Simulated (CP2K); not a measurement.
**PM6 run of GaHSF (SMILES [F][Ga][SH])**

What is the energy change on altering one bond length of GaHSF at PM6? 

The results are computed with CP2K 2026.2.

1 further run of the same task is left out (set aside as unsound or not needed).

## (1) The structure to begin with

GaHSF has 4 atoms, charge 0, and is taken as a doublet. SMILES: `[F][Ga][SH]`. The shape comes from GFN2-xTB, which is rough for such elements, and wasn't checked as a minimum.

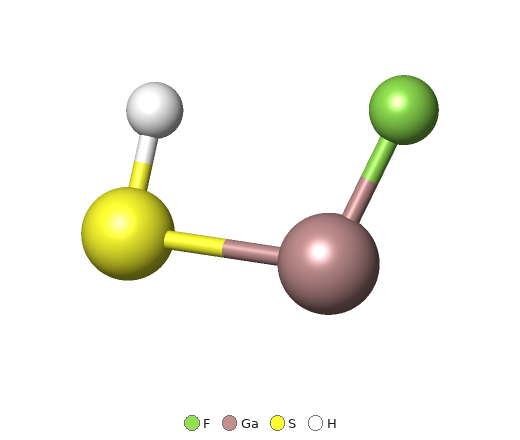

Viewed from a chosen angle; fluorine green, gallium pink, sulfur yellow, hydrogen white.

## (2) A single-point energy at PM6

Contents of molecule.inp:

```
&GLOBAL
 PROJECT_NAME molecule
 RUN_TYPE ENERGY
 PRINT_LEVEL MEDIUM
&END GLOBAL

&FORCE_EVAL
 METHOD QS
 &DFT
  CHARGE 0
  MULTIPLICITY 2
  UKS T
  &QS
   METHOD PM6
   EPS_DEFAULT 1.0E-10
   &SE
    &COULOMB
     CUTOFF [angstrom] 50
     RC_RANGE [angstrom] 0
    &END COULOMB
    &EXCHANGE
     CUTOFF [angstrom] 50
     RC_RANGE [angstrom] 0
    &END EXCHANGE
   &END SE
  &END QS
  &POISSON
   PERIODIC NONE
   POISSON_SOLVER ANALYTIC
  &END POISSON
  &SCF
   SCF_GUESS ATOMIC
   EPS_SCF 1.0E-06
   MAX_SCF 40
   &OT ON
    MINIMIZER DIIS
    PRECONDITIONER FULL_ALL
   &END OT
   &OUTER_SCF
    EPS_SCF 1.0E-06
    MAX_SCF 10
   &END OUTER_SCF
  &END SCF
  &PRINT
   &MOMENTS
    PERIODIC F
    REFERENCE COM
    MAX_MOMENT 1
   &END MOMENTS
   &MO_CUBES
    NLUMO 3
    NHOMO -1
    WRITE_CUBE F
   &END MO_CUBES
   &HIRSHFELD OFF
   &END HIRSHFELD
  &END PRINT
 &END DFT
 &SUBSYS
  &CELL
   ABC [angstrom] 13.9 12.7 15.3
   PERIODIC NONE
  &END CELL
  &COORD
   F      7.285910     6.079535     9.318060
   Ga     5.993310     6.715895     8.230550
   S      6.783520     6.493645     5.981940
   H      7.906690     5.984105     6.477930
  &END COORD
 &END SUBSYS
&END FORCE_EVAL
```

The run is started by

```bash
$ OMP_NUM_THREADS=1 cp2k.psmp -i molecule.inp > molecule.out 2>&1
```

What it wrote:

```text
CP2K| version string:                                       CP2K version 2026.2
[...]
 GLOBAL| Method name                                                        CP2K
[...]
 GLOBAL| Run type                                                         ENERGY
[...]
                             - Atoms:                                          4
[...]
                             - Spherical basis functions:                     18
[...]
 Number of electrons:                                                          9
[...]
     1 OT DIIS     0.15E+00    0.0     0.11235553       -25.1734036951 -2.52E+01
[...]
    22 OT DIIS     0.15E+00    0.0     0.00000080       -26.4297746856 -5.56E-10
  *** SCF run converged in    22 steps ***
  Core-core repulsion energy [eV]:                            496.94898441319776
  Core Hamiltonian energy [eV]:                             -1180.02943559600408
  Two-electron integral energy [eV]:                          -72.22058606115222
  Electronic energy [eV]:                                   -1216.13972862658011
  Total energy [eV]:                                         -719.19074421338257
  Atomic reference energy [eV]:                               717.12807223017671
  Heat of formation [kcal/mol]:                               -47.56634969890879
[...]
 SE_DIPOLE| Moment [Debye]          1.47225568      -0.71497869       0.92477637
 SE_DIPOLE| Derivative [a.u.]       0.00000000       0.00000000       0.00000000
 *** WARNING in qs_scf_post_se.F:140 :: Printing of MO cube files not ***
 *** implemented for Semi-Empirical method.                           ***
 ENERGY| Total FORCE_EVAL ( QS ) energy [hartree]            -26.429774685645071
[...]
```

Run time: 1.9 s. Hardware: 1 thread of Intel Xeon at 2.60GHz (Ice Lake), shared host; peak memory 0.19 GiB.

## (3) The distorted shape

Contents of qs.inp:

```
&GLOBAL
  PROJECT_NAME qs
  RUN_TYPE ENERGY
  PRINT_LEVEL MEDIUM
&END GLOBAL

&FORCE_EVAL
  METHOD QS
  &DFT
    MULTIPLICITY 2
    UKS T
    &QS
      METHOD PM6
      EPS_DEFAULT 1.0E-10
      &SE
        &COULOMB
          CUTOFF [angstrom] 50
          RC_RANGE [angstrom] 0
        &END COULOMB
        &EXCHANGE
          CUTOFF [angstrom] 50
          RC_RANGE [angstrom] 0
        &END EXCHANGE
      &END SE
    &END QS
    &POISSON
      PERIODIC NONE
      POISSON_SOLVER ANALYTIC
    &END POISSON
    ! self-consistent field
    &SCF
      SCF_GUESS ATOMIC
      EPS_SCF 1.0E-06
      MAX_SCF 40
      &OT
        MINIMIZER DIIS
        PRECONDITIONER FULL_ALL
      &END OT
      &OUTER_SCF
        EPS_SCF 1.0E-06
        MAX_SCF 10
      &END OUTER_SCF
    &END SCF
    ! extra output
    &PRINT
      &MOMENTS
        PERIODIC F
        REFERENCE COM
        MAX_MOMENT 1
      &END MOMENTS
      &MO_CUBES
        NLUMO 3
        NHOMO -1
        WRITE_CUBE F
      &END MO_CUBES
      &HIRSHFELD OFF
      &END HIRSHFELD
    &END PRINT
  &END DFT
  &SUBSYS
    ! box in angstrom
    &CELL
      ABC 13.9 12.7 15.2
      PERIODIC NONE
    &END CELL
    &COORD
      F      7.156646     6.143173     9.213683
      Ga     5.993310     6.715895     8.234927
      S      6.783520     6.493645     5.986317
      H      7.906690     5.984105     6.482307
    &END COORD
  &END SUBSYS
&END FORCE_EVAL
```

The run is started by

```bash
$ OMP_NUM_THREADS=1 cp2k.psmp -i qs.inp > qs.out 2>&1
```

What it wrote:

```text
CP2K| version string:                                       CP2K version 2026.2
[...]
 GLOBAL| Method name                                                        CP2K
[...]
 GLOBAL| Run type                                                         ENERGY
[...]
                             - Atoms:                                          4
[...]
                             - Spherical basis functions:                     18
[...]
 Number of electrons:                                                          9
[...]
     1 OT DIIS     0.15E+00    0.0     0.11422860       -25.1319067350 -2.51E+01
[...]
    21 OT DIIS     0.15E+00    0.0     0.00000099       -26.4197179832 -1.87E-09
  *** SCF run converged in    21 steps ***
  Core-core repulsion energy [eV]:                            515.24500471220540
  Core Hamiltonian energy [eV]:                             -1178.86010474702016
  Two-electron integral energy [eV]:                         -110.60397477405250
  Electronic energy [eV]:                                   -1234.16209213404636
  Total energy [eV]:                                         -718.91708742184096
  Atomic reference energy [eV]:                               717.12807223017671
  Heat of formation [kcal/mol]:                               -41.25567366804762
[...]
 SE_DIPOLE| Moment [Debye]          1.04074885      -0.47108373       0.00042885
 SE_DIPOLE| Derivative [a.u.]       0.00000000       0.00000000       0.00000000
 *** WARNING in qs_scf_post_se.F:140 :: Printing of MO cube files not ***
 *** implemented for Semi-Empirical method.                           ***
 ENERGY| Total FORCE_EVAL ( QS ) energy [hartree]            -26.419717983164077
[...]
```

It took 1.9 s on 1 thread of Intel Xeon at 2.60GHz (Ice Lake), shared host; peak memory 0.19 GiB.

## (4) Results

At PM6:

| quantity | value |
| --- | --- |
| first shape: total energy | -26.42977 Eh |
| first shape: dipole moment | 1.88 D |
| first shape: heat of formation | -47.6 kcal/mol |
| distorted shape: total energy | -26.41972 Eh |
| distorted shape: dipole moment | 1.14 D |
| distorted shape: heat of formation | -41.3 kcal/mol |
| energy change with the F1–Ga2 bond shortened from 1.805 to 1.625 Å | 0.274 eV |

What this shows: With the F1–Ga2 bond shortened from 1.805 to 1.625 Å the energy rises by 0.27 eV (6.3 kcal/mol). The first shape isn't relaxed at this level, so the change isn't measured from a minimum.
